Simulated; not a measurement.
**MgMn2Al2, from a guessed structure to a relaxed one**

This structure for MgMn2Al2 is made up. Its elements were placed in a known structure type with a cell scaled to their sizes. What cell does the guess relax to, and how far off was it?

Program: an electronic-structure code. Level of theory: DFT, PBE, plane-wave PAW, default files, scalar-relativistic, ferromagnetic start, cell and ions relaxed at zero pressure, in the first sound run; inputs show where later runs differ. Results are calculated unless marked as measured.

**1. Starting point**

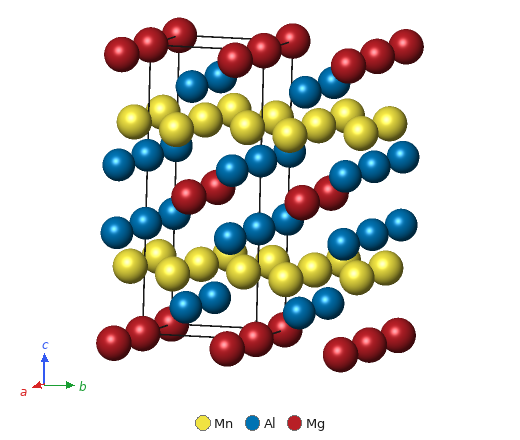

The starting structure, seen slightly off an axis (manganese yellow, aluminium blue, magnesium red). 2×2×1 cells are drawn. This picture shows the conventional cell, with its axes. Some periodic images of atoms are drawn too.

**2. Relaxing cell and atoms**

The guessed cell has no reason to be at equilibrium. It is relaxed with the atoms, within the space group of the guess.

The input, input.yaml:

```yaml
crystal:
  lattice:
    - [-1.9885, 1.9885, 4.9305]
    - [1.9885, -1.9885, 4.9305]
    - [1.9885, 1.9885, -4.9305]
  atoms:
    - { symbol: Mn, position: [0.75, 0.25, 0.5], spin: 4.0 }
    - { symbol: Mn, position: [0.25, 0.75, 0.5], spin: 4.0 }
    - { symbol: Al, position: [0.6176, 0.6176, 0.0] }
    - { symbol: Al, position: [0.3824, 0.3824, 0.0] }
    - { symbol: Mg, position: [0.0, 0.0, 0.0] }
magnetization:
  spin_polarized: true
kpoints:
  mp_grid: { grid: [9, 9, 9] }
scf:
  occupations: { method: fermi_dirac, width: 0.05 }
hamiltonian:
  xc: pbe
  pseudopotentials: { kind: paw }
relax:
  f_tol: 0.015
  max_steps: 70
  cell: {}
output:
  forces: true
  stress: true
```

Command:

```sh
> dft run input.yaml --threads 4 --pin off --max-ram 8192MiB --backend cpu --events-out ev --progress --plain --runs-dir out
```

Numbers of over 12 decimals in the logs are rounded to 6 here.

Log:

```text
basis.fft_grid_basis auto: the FFT boxes are laid along the combinations [[1, 0, 1], [0, 1, 1], [0, 0, 1]] of the cell's own vectors, 3.977, 3.977 and 5.676 Å long. The dense box has 27×27×40 points. Along the cell's own vectors, as sized, it would have 40×40×40, 2.19 times as many. Of the 16 symmetry operations that the crystal satisfies within crystal.symmetry.tolerance (time reversal apart; of a slab, those that k [...]
Engine: dft, aarch64-unknown-linux-gnu
Pseudopotentials: kind: paw
Pseudopotential: Mn, paw, valence charge 15, recommended cutoff 420 eV (normal), Mn.paw
Pseudopotential: Al, paw, valence charge 3, recommended cutoff 420 eV (normal), Al.paw
Pseudopotential: Mg, paw, valence charge 10, recommended cutoff 420 eV (normal), Mg.paw
Functional definition: PBE
  parameter kappa = 0.804
  parameter beta = 0.066725
  exchange = pbe_x(kappa = kappa, mu = beta*pi^2/3)
  correlation = pbe_c(beta = beta)
Crystal: 5 atoms, lattice volume = 77.983 Å³
Basis set: ecut = 420 eV, 1517 PW (Γ), FFT grids on a1+a3, a2+a3, a3, exchange–correlation on 54×54×80 points (8 copies of the dense FFT grid, shifted against one another)
Bands: 33, of which v1, the nominal top of the filled ones, is band 23 counted from 1 (22 counted from 0)
Symmetry: 16 space group operations
Space group: I4/mmm (ITA 139), of the structure as read, at distance tolerance 4.3e-5 Å
Magnetic group: BNS 139.531 (UNI 1191), of the structure as read, at distance tolerance 4.3e-5 Å
k-points: 75 of 729
Non-local potential: Mn, projectors of the file, l = 0: 3, l = 1: 2, l = 2: 3, l = 3: 1
Non-local potential: Al, projectors of the file, l = 0: 2, l = 1: 2, l = 2: 1
Non-local potential: Mg, projectors of the file, l = 0: 3, l = 1: 2, l = 2: 1
PAW form: soft (Blöchl's): semilocal exchange-correlation on the pseudo side does not see the compensation charge
PAW one-centre angular grid: Mn, 590 points (default); XC on 64 Gauss nodes
PAW one-centre angular grid: Al, 110 points (default); XC on 64 Gauss nodes
PAW one-centre angular grid: Mg, 110 points (default); XC on 64 Gauss nodes
Initial density: superposition of atomic densities (chi_scale 0.1, normalization cell)
Starting moments: Σ|m| = 8 μB on 2 of 5 sites
Initial wavefunctions: pseudopotential atomic-orbital guess
Functional: x = pbe(κ = 0.804, μ = 0.219515), c = pbe(β = 0.066725)
SCF iter   1: F=—  HF=-10793.364653 eV  |F-HF|=—  |Δ(HF+E_count)|=         —  Δρ=4.63e-2 (↑4.63e-2 ↓3.29e-2)  dr2=2.24e0  dr2_m=8.58e-1  M=6.145 μB ∫|m|=6.833 μB  β_m=0.30  ethr=3.10e-3  ⟨swp⟩=6.3  Hψ=19906  notcnv=0
Mixer restart at iter 1: flushing history
preconditioner: auto → Kerker (q_TF=auto, 2.499 Å⁻¹)  [metal: Δε(μ)=0.006 eV  Ē_g=6.812 eV  σ=0.050 eV  W_gap=0.03  n_scr=22 (ndim 8)  ℏωp=19.7 eV  f_vac=0.000  D(μ)=3.45/eV (n_scr^D=32)]
spin=Collinear: Kerker preconditioning applied to the charge; magnetization (m = ρ↑ − ρ↓) channel mixes plain (no charge-response kernel on spin).
SCF iter   2: F=—  HF=-10793.442002 eV  |F-HF|=—  |Δ(HF+E_count)|=   7.73e-2  Δρ=3.29e-2 (↑2.59e-2 ↓3.29e-2)  dr2=1.82e0  dr2_m=4.88e-1  M=5.979 μB ∫|m|=6.725 μB  β_m=0.62  ethr=3.10e-3  ⟨swp⟩=2.0  Hψ=7146  notcnv=0  defer=387
SCF iter   3: F=—  HF=-10794.621018 eV  |F-HF|=—  |Δ(HF+E_count)|=    1.18e0  Δρ=2.65e-2 (↑1.97e-2 ↓2.65e-2)  dr2=1.16e0  dr2_m=3.27e-1  M=5.422 μB ∫|m|=6.311 μB  β_m=0.33  ethr=3.10e-3  ⟨swp⟩=2.5  Hψ=6738  notcnv=0  defer=390
SCF iter   4: F=—  HF=-10794.924656 eV  |F-HF|=—  |Δ(HF+E_count)|=   3.04e-1  Δρ=1.54e-2 (↑1.54e-2 ↓1.43e-2)  dr2=4.09e-1  dr2_m=1.33e-1  M=5.064 μB ∫|m|=5.936 μB  β_m=0.71  ethr=2.53e-3  ⟨swp⟩=2.3  Hψ=7077  notcnv=0  defer=376
SCF iter   5: F=—  HF=-10794.816421 eV  |F-HF|=—  |Δ(HF+E_count)|=   1.08e-1  Δρ=9.61e-3 (↑9.61e-3 ↓5.12e-3)  dr2=1.50e-1  dr2_m=5.00e-3  M=4.672 μB ∫|m|=5.404 μB  β_m=0.86  ethr=8.89e-4  ⟨swp⟩=2.9  Hψ=8213  notcnv=0  defer=372
SCF iter   6: F=—  HF=-10794.900371 eV  |F-HF|=—  |Δ(HF+E_count)|=         —  Δρ=4.10e-3 (↑4.10e-3 ↓8.76e-4)  dr2=1.19e-2  dr2_m=3.75e-3  M=4.727 μB ∫|m|=5.421 μB  β_m=0.86  ethr=3.26e-4  ⟨swp⟩=2.5  Hψ=8091  notcnv=0  defer=387
Mixer restart at iter 6: flushing history
SCF iter   7: F=—  HF=-10794.903910 eV  |F-HF|=—  |Δ(HF+E_count)|=   3.54e-3  Δρ=2.69e-3 (↑2.69e-3 ↓1.47e-3)  dr2=8.02e-3  dr2_m=3.27e-4  M=4.752 μB ∫|m|=5.438 μB  β_m=0.69  ethr=2.60e-5  ⟨swp⟩=2.0  Hψ=9143  notcnv=0  defer=389
SCF iter   8: F=—  HF=-10794.901460 eV  |F-HF|=—  |Δ(HF+E_count)|=   2.45e-3  Δρ=1.18e-3 (↑1.18e-3 ↓3.17e-4)  dr2=1.24e-3  dr2_m=3.03e-4  M=4.736 μB ∫|m|=5.417 μB  β_m=0.75  ethr=1.74e-5  ⟨swp⟩=2.0  Hψ=9129  notcnv=0  defer=388
SCF iter   9: F=—  HF=-10794.901341 eV  |F-HF|=—  |Δ(HF+E_count)|=   1.19e-4  Δρ=2.27e-4 (↑1.07e-4 ↓2.27e-4)  dr2=3.82e-5  dr2_m=1.30e-5  M=4.738 μB ∫|m|=5.416 μB  β_m=0.83  ethr=2.70e-6  ⟨swp⟩=2.0  Hψ=6386  notcnv=0  defer=389
SCF iter  10: F=—  HF=-10794.901330 eV  |F-HF|=—  |Δ(HF+E_count)|=   1.15e-5  Δρ=1.14e-4 (↑8.01e-5 ↓1.14e-4)  dr2=3.21e-5  dr2_m=2.74e-7  M=4.737 μB ∫|m|=5.413 μB  β_m=0.91  ethr=8.31e-8  ⟨swp⟩=2.4  Hψ=6888  notcnv=0  defer=389
SCF iter  11: F=—  HF=-10794.901327 eV  |F-HF|=—  |Δ(HF+E_count)|=   3.43e-6  Δρ=1.30e-5 (↑1.27e-5 ↓1.30e-5)  dr2=8.44e-7  dr2_m=9.00e-9  M=4.737 μB ∫|m|=5.412 μB  β_m=0.87  ethr=6.97e-8  ⟨swp⟩=1.9  Hψ=5911  notcnv=0  defer=389
SCF iter  12: F=—  HF=-10794.901326 eV  |F-HF|=—  |Δ(HF+E_count)|=   2.62e-7  Δρ=6.66e-6 (↑5.64e-6 ↓6.66e-6)  dr2=1.36e-7  dr2_m=9.66e-9  M=4.737 μB ∫|m|=5.412 μB  β_m=0.93  ethr=1.84e-9  ⟨swp⟩=2.0  Hψ=6935  notcnv=0  defer=389
SCF iter  13: F=-10794.901326 eV  HF=-10794.901326 eV  |F-HF|=1.19e-8  |Δ(HF+E_count)|=   2.78e-8  Δρ=2.92e-6 (↑1.68e-6 ↓2.92e-6)  dr2=1.53e-8  dr2_m=9.15e-10  M=4.737 μB ∫|m|=5.412 μB  ethr=2.17e-10  ⟨swp⟩=2.2  Hψ=14857  notcnv=0
SCF 1 converged in 13 iterations: F = -10794.901326 eV  dr2 = 1.53e-8
  greatest PAW one-centre occupation: 1.001 electrons in one spin orbital (limit 2), on the Mn atom at site 1 (counted from 0), in its partial waves of l = 1
relax step   1: F+E_penalty+E_count = -10794.90132621 eV  Δ(F+E_penalty+E_count) = +0.000e0 eV  max|allowed force component| = 6.666e-1 eV/Å  Δτ_max = 0.0000 Å  P = +9.873 GPa  Ω = 77.983 Å³  (13 SCF iters, dr2 threshold 1.00e-7 eV, accepted)
Crystal: 5 atoms, lattice volume = 82.655 Å³
Basis set: ecut = 420 eV, 1613 PW (Γ), FFT grids on a1+a3, a2+a3, a3, exchange–correlation on 54×54×80 points (8 copies of the dense FFT grid, shifted against one another)
Initial density: handed on by an earlier stage of this run
[...]
SCF 3 converged in 10 iterations: F = -10795.344189 eV  dr2 = 1.32e-8
relax step   3: F+E_penalty+E_count = -10795.34418877 eV  Δ(F+E_penalty+E_count) = -1.303e-1 eV  max|allowed force component| = 9.964e-2 eV/Å  Δτ_max = 0.0286 Å  P = +0.561 GPa  Ω = 85.672 Å³  energy of the carried Pulay correction = -2.088e-3 eV  (10 SCF iters, dr2 threshold 5.00e-7 eV, accepted)
[...]
relax step   4: F+E_penalty+E_count = -10795.39590184 eV  Δ(F+E_penalty+E_count) = -5.171e-2 eV  max|allowed force component| = 2.182e-2 eV/Å  Δτ_max = 0.0355 Å  P = -0.446 GPa  Ω = 86.089 Å³  energy of the carried Pulay correction = -2.195e-3 eV  (9 SCF iters, dr2 threshold 5.00e-7 eV, accepted)
[...]
relax step   5: F+E_penalty+E_count = -10795.39799057 eV  Δ(F+E_penalty+E_count) = -2.089e-3 eV  max|allowed force component| = 9.053e-3 eV/Å  Δτ_max = 0.0040 Å  P = -0.032 GPa  Ω = 85.509 Å³  energy of the carried Pulay correction = -2.046e-3 eV  (7 SCF iters, dr2 threshold 5.00e-7 eV, accepted)
[...]
relax step   6: F+E_penalty+E_count = -10795.39804659 eV  Δ(F+E_penalty+E_count) = -5.602e-5 eV  max|allowed force component| = 5.107e-3 eV/Å  Δτ_max = 0.0006 Å  P = -0.021 GPa  Ω = 85.512 Å³  energy of the carried Pulay correction = -2.046e-3 eV  (7 SCF iters, dr2 threshold 4.80e-8 eV, accepted)
[...]
relax step   7: F+E_penalty+E_count = -10795.41674125 eV  Δ(F+E_penalty+E_count) = -1.869e-2 eV  max|allowed force component| = 1.293e-2 eV/Å  Δτ_max = 0.0000 Å  P = +0.305 GPa  Ω = 85.512 Å³  stress off target by 8.27e-1 GPa  SCF on the basis re-selected at this cell (its energy is not comparable with the rows above)  (11 SCF iters)
[...]
relax step   8: F+E_penalty+E_count = -10795.41918574 eV  Δ(F+E_penalty+E_count) = -2.444e-3 eV  max|allowed force component| = 1.401e-3 eV/Å  Δτ_max = 0.0053 Å  P = +0.069 GPa  Ω = 85.761 Å³  energy of the carried Pulay correction = -5.076e-5 eV  (7 SCF iters, dr2 threshold 5.00e-7 eV, accepted)
[...]
relax step   9: F+E_penalty+E_count = -10795.41932889 eV  Δ(F+E_penalty+E_count) = -1.431e-4 eV  max|allowed force component| = 8.056e-4 eV/Å  Δτ_max = 0.0016 Å  P = +0.001 GPa  Ω = 85.830 Å³  energy of the carried Pulay correction = -6.465e-5 eV  (7 SCF iters, dr2 threshold 1.03e-7 eV, accepted)
iter 1 solved again at ethr=5.66e-8 eV; its pass at ethr=3.10e-3 eV (dr2=2.60e-5 eV) is discarded
SCF iter   1: F=—  HF=-10795.419401 eV  |F-HF|=—  |Δ(HF+E_count)|=         —  Δρ=1.13e-5 (↑9.63e-6 ↓1.13e-5)  dr2=2.47e-8  dr2_m=9.04e-9  M=5.501 μB ∫|m|=6.171 μB  β_m=0.65  ethr=5.66e-8  ⟨swp⟩=3.0  Hψ=34134  notcnv=0
preconditioner: auto → Kerker (q_TF=auto, 1.942 Å⁻¹)  [metal: Δε(μ)=0.009 eV  Ē_g=5.747 eV  σ=0.050 eV  W_gap=0.04  n_scr=10 (ndim 8)  ℏωp=18.8 eV  f_vac=0.000  D(μ)=3.32/eV (n_scr^D=32)]
spin=Collinear: Kerker preconditioning applied to the charge; magnetization (m = ρ↑ − ρ↓) channel mixes plain (no charge-response kernel on spin).
SCF iter   2: F=—  HF=-10795.419402 eV  |F-HF|=—  |Δ(HF+E_count)|=   2.73e-7  Δρ=3.99e-6 (↑3.57e-6 ↓3.99e-6)  dr2=2.98e-9  dr2_m=1.43e-9  M=5.501 μB ∫|m|=6.171 μB  β_m=0.64  ethr=5.36e-11  ⟨swp⟩=2.0  Hψ=8298  notcnv=0
SCF iter   3: F=—  HF=-10795.419402 eV  |F-HF|=—  |Δ(HF+E_count)|=   1.37e-7  Δρ=4.09e-7 (↑4.09e-7 ↓3.53e-7)  dr2=7.72e-11  dr2_m=2.99e-11  M=5.501 μB ∫|m|=6.171 μB  β_m=0.74  ethr=6.47e-12  ⟨swp⟩=2.0  Hψ=7188  notcnv=0
SCF iter   4: F=—  HF=-10795.419402 eV  |F-HF|=—  |Δ(HF+E_count)|=  7.73e-10  Δρ=2.95e-7 (↑2.23e-7 ↓2.95e-7)  dr2=2.32e-10  dr2_m=2.78e-12  M=5.501 μB ∫|m|=6.171 μB  β_m=0.74  ethr=1.00e-12  ⟨swp⟩=1.1  Hψ=4972  notcnv=0
SCF iter   5: F=—  HF=-10795.419402 eV  |F-HF|=—  |Δ(HF+E_count)|=  1.96e-10  Δρ=2.17e-7 (↑1.68e-7 ↓2.17e-7)  dr2=6.40e-11  dr2_m=2.19e-11  M=5.501 μB ∫|m|=6.171 μB  β_m=0.87  ethr=1.00e-12  ⟨swp⟩=2.0  Hψ=6056  notcnv=0
SCF iter   6: F=—  HF=-10795.419402 eV  |F-HF|=—  |Δ(HF+E_count)|=  1.67e-10  Δρ=1.11e-7 (↑7.31e-8 ↓1.11e-7)  dr2=1.86e-11  dr2_m=5.35e-12  M=5.501 μB ∫|m|=6.171 μB  β_m=0.93  ethr=1.00e-12  ⟨swp⟩=1.5  Hψ=5156  notcnv=0
SCF iter   7: F=—  HF=-10795.419402 eV  |F-HF|=—  |Δ(HF+E_count)|=  1.82e-11  Δρ=4.38e-8 (↑4.38e-8 ↓4.28e-8)  dr2=6.03e-12  dr2_m=3.74e-14  M=5.501 μB ∫|m|=6.171 μB  β_m=0.89  ethr=1.00e-12  ⟨swp⟩=1.6  Hψ=5348  notcnv=0
SCF iter   8: F=-10795.419402 eV  HF=-10795.419402 eV  |F-HF|=0.00e0  |Δ(HF+E_count)|=  1.82e-12  Δρ=2.79e-8 (↑1.87e-8 ↓2.79e-8)  dr2=2.63e-12  dr2_m=2.12e-14  M=5.501 μB ∫|m|=6.171 μB  ethr=1.00e-12  ⟨swp⟩=2.1  Hψ=13932  notcnv=0
SCF 10 converged in 8 iterations: F = -10795.419402 eV  dr2 = 2.63e-12
relax step  10: F+E_penalty+E_count = -10795.41940164 eV  Δ(F+E_penalty+E_count) = -7.275e-5 eV  max|allowed force component| = 7.881e-4 eV/Å  Δτ_max = 0.0000 Å  P = -0.000 GPa  Ω = 85.830 Å³  stress off target by 8.74e-4 GPa  SCF on the basis re-selected at this cell (its energy is not comparable with the rows above)  (8 SCF iters)
basis re-selected at this cell: Δ(F+E_penalty+E_count) = -7.275e-5 eV, ΔP = -0.001 GPa vs the last step (what re-selecting the basis moved, of the pressure what is left beyond the Pulay correction that the steps carried, after the strain that the cell walked since its last selection, with what the two solves' SCF thresholds leave and, on support functions, any second-order correction that the steps lacked; it is no m [...]
SCF converged after 8 iterations
Magnetization: 5.5014 μB (25.7507 up, 20.2493 down)
Absolute magnetization: 6.1726 μB (∫|ρ↑−ρ↓|, with the PAW one-centre terms)
Spin contamination: 0.2882 ħ² per cell (⟨S²⟩ above its minimum at these occupations)
Per-site moments (μB) at R_I (Å): [(2.733227, 1.034508), (2.733227, 1.034508), (-0.046560, 1.034508), (-0.046560, 1.034508), (-0.060598, 1.243815)]
Free energy (F): -10795.419402 eV
Harris-Foulkes:  -10795.419402 eV  (|F-HF|=0.00e0)
Internal energy: -10795.391555 eV  (E = F + TS)
E sigma→0 (E₀):  -10795.405478 eV
Entropy (-TS):   -0.027846 eV (-5.569 meV/atom)
Fermi energy:    9.035592 eV
--- Per-component energies (eV) ---
  E_band       = -933.025841
  E_kinetic    = 729.254780
  E_local      = -7136.185661  (includes V_loc(G=0)·N_el)
  E_nonlocal   = 607.024792
  E_hartree    = 2945.721465
  E_xc         = -333.616180
  E_vxc        = -383.243482  (∫ρ·V_xc dr)
  E_paw        = -3832.641682  (= ΣΔE_a)
  E_vpaw       = -641.319022  (= ΣTr[D̂ρ^β])
  E_aug_tail   = -0.000023  (compensation charges beyond the density's cutoff)
  E_ewald      = -3774.949047
  E_smearing   = -0.027846  (= −TS)
  E_closure    = -0.000000  (closes the sum)
  Σ components = -10795.419402   (vs F -10795.419402, Δ=0.00e0)
--- Forces (eV/Å), atoms counted from 1 ---
  atom   1  Mn    -0.00000000     0.00000000     0.00000000
  atom   2  Mn     0.00000000    -0.00000000    -0.00000000
  atom   3  Al    -0.00000000     0.00000000     0.00078809
  atom   4  Al     0.00000000     0.00000000    -0.00078809
  atom   5  Mg     0.00000000    -0.00000000     0.00000000
  max |Σ_I F_I| component: 1.73e-18 eV/Å
--- Stress (GPa, compression-positive) ---
       -0.000109       0.000000       0.000000
        0.000000      -0.000109       0.000000
        0.000000       0.000000      -0.000874
  P = ⅓ Tr σ = -0.0004 GPa (-0.004 kbar)
--- Relaxed structure (8 steps of the walk, 8 accepted, 2 SCFs on fresh bases) ---
  F+E_penalty+E_count = -10795.41940164 eV   max|allowed force component| = 7.881e-4 eV/Å   (the final SCF, on the basis selected at the relaxed cell)
  cell:  # Å, volume = 85.8301 Å³
    - [-1.932156, 1.932156, 5.747712]
    - [1.932156, -1.932156, 5.747712]
    - [1.932156, 1.932156, -5.747712]
  atoms:
    - { symbol: Mn, position: [0.75, 0.250000, 0.5] }
    - { symbol: Mn, position: [0.250000, 0.75, 0.5] }
    - { symbol: Al, position: [0.610914, 0.610914, 0] }
    - { symbol: Al, position: [0.389086, 0.389086, 0] }
    - { symbol: Mg, position: [0, 0, 0] }
```

Wall time 62 s (4 threads of Arm Neoverse V1, shared host); peak memory 0.62 GiB.

Step by step:

```csv
step,energy less that of the first step (eV),largest force component (eV/Å),pressure (GPa),volume (Å³)
1,0.0000,0.6666,9.87,77.98
2,-0.3125,0.1305,3.92,82.65
3,-0.4429,0.0996,0.56,85.67
4,-0.4946,0.0218,-0.45,86.09
5,-0.4967,0.0091,-0.03,85.51
6,-0.4967,0.0051,-0.02,85.51
7*,-0.5154,0.0129,0.31,85.51
8,-0.5179,0.0014,0.07,85.76
9,-0.5180,0.0008,0.00,85.83
10*,-0.5181,0.0008,0.00,85.83
```

Relaxation steps marked * repeat the geometry before them on a plane-wave basis chosen anew for their cell, so energy and pressure can jump there.

The run keeps the 16 symmetry operations that it works with, so distortions that break them were not tested.

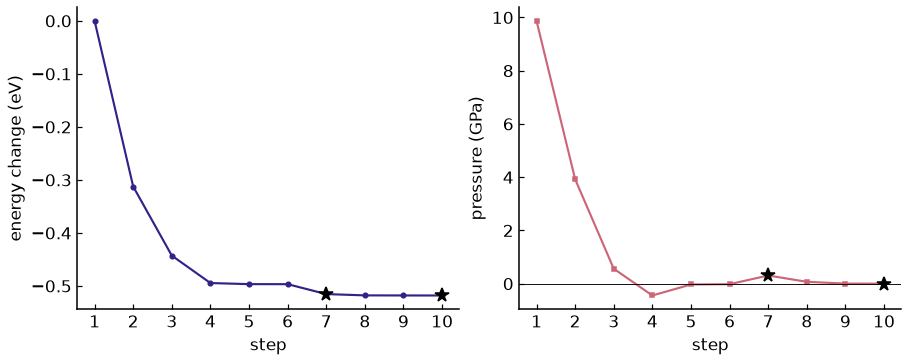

Energy and pressure along the relaxation. Stars mark steps on a basis chosen anew.

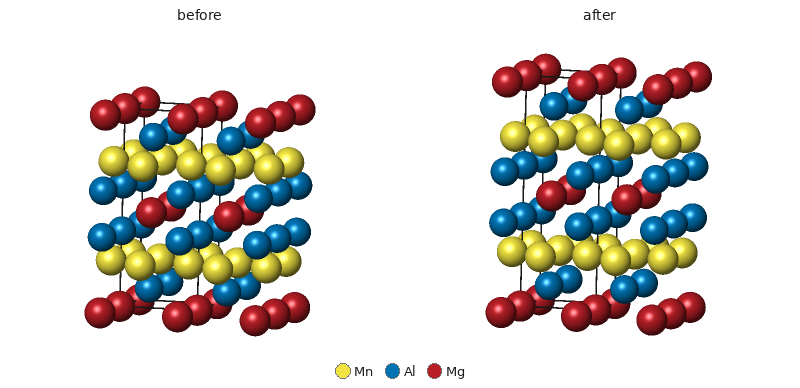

Before and after, at one scale.

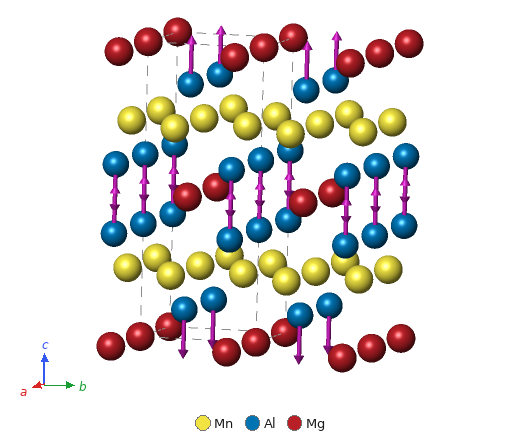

Displacements in the relaxation, exaggerated, measured against the changing cell; the longest in the cell stands for 0.08 Å. 2×2×1 conventional cells are drawn. Some periodic images of atoms are drawn too.

```csv
cell as run,before,after,change
a (Å),5.676,6.364,+12.1 %
b (Å),5.676,6.364,+12.1 %
c (Å),5.676,6.364,+12.1 %
α (°),138.99,144.65,+4.1 %
β (°),138.99,144.65,+4.1 %
γ (°),59.40,50.85,-14.4 %
volume (Å³/atom),15.60,17.17,+10.1 %
```

The atoms that moved most (Å, as changes of fractional coordinates times the final cell):

| atom | dx | dy | dz | length |
| --- | --- | --- | --- | --- |
| Al4 | 0.000 | 0.000 | 0.077 | 0.077 |
| Al3 | 0.000 | 0.000 | -0.077 | 0.077 |

The relaxed structure:

```cif
data_structure
_symmetry_space_group_name_H-M 'P 1'
_symmetry_Int_Tables_number 1
_cell_length_a 6.3642
_cell_length_b 6.3642
_cell_length_c 6.3642
_cell_angle_alpha 144.652
_cell_angle_beta 144.652
_cell_angle_gamma 50.853
_cell_volume 85.83
loop_
_atom_site_label
_atom_site_type_symbol
_atom_site_fract_x
_atom_site_fract_y
_atom_site_fract_z
_atom_site_occupancy
Mn1 Mn 0.75000 0.25000 0.50000 1
Mn2 Mn 0.25000 0.75000 0.50000 1
Al3 Al 0.61091 0.61091 0.00000 1
Al4 Al 0.38909 0.38909 0.00000 1
Mg5 Mg 0.00000 0.00000 0.00000 1
```

This step gave:

```yaml
free_energy: -10795.4194 eV
energy_at_zero_smearing: -10795.4055 eV
smearing_term_ts: 0.02785 eV
fermi_energy: 9.036 eV
magnetization: 5.501 μB
absolute_magnetization: 6.173 μB
site_moments: 2.733, 2.733, -0.04656, -0.04656, -0.06060 μB
electrons: 46
symmetry_operations: 16
pressure: -3.64e-4 GPa
```

Site moment by atom:

```csv
atom,site moment (μB)
Mn1,2.73
Mn2,2.73
Al3,-0.05
Al4,-0.05
Mg5,-0.06
```

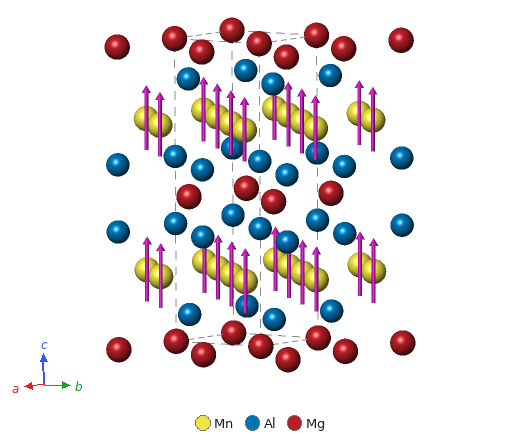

Site moment as arrows, the longest 2.73 μB. Up and down stand for the sign. Arrows give size and sign along the axis of quantisation, drawn up and down the page. 2×2×1 conventional cells are drawn. Some periodic images of atoms are drawn too.

The shortest distance of each pair, which need not be the same contact before and after:

```
 pair  guess (Å)  relaxed (Å)
Al–Mn      2.379        2.508
Al–Al      2.319        2.550
Mn–Mn      2.812        2.732
Al–Mg      3.042        3.015
Mg–Mn      3.167        3.463
```

The relaxation ends with a largest force component of 7.9e-4 eV/Å and a pressure of 0.00 GPa.

(Continued in part 2 of 2.)

[Logs are printed without paths, hosts, clocks, repeated set-up lines and the standing remarks that a program may print on its own settings, such as how far it seeks lower states.]

[Hosts, paths, dates, database ids (printed as entryN), source tags and the programs' standing remarks are cut or masked in the printed files.]
